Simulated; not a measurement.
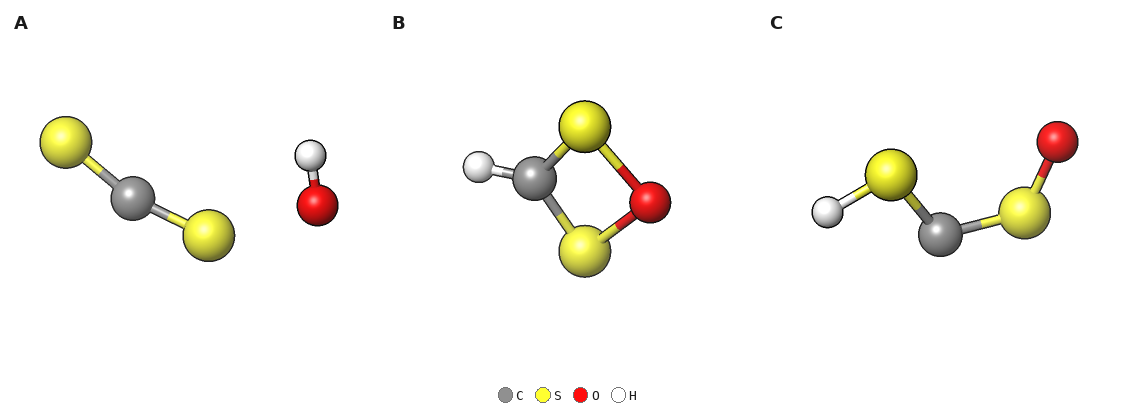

3 stationary structures of one formula. State: charge −1, singlet. Geometries: PBE-D4/def2-SVPD. Electronic energies: PBE-D4/def2-SVPD, without zero-point energy. No frequency run is at hand to confirm each as a minimum.

**Which is lowest in energy, and by how much?**

A is lowest (Cs); C lies 1.148 eV above it (Cs), B lies 2.458 eV above it (C2v).

Cost: 3 timed runs behind this (inputs of 5 atoms) took 22 to 30 s of wall time each, on 2 threads of Arm Neoverse V2. The hosts were shared, so the times are rough. The program was a development build.
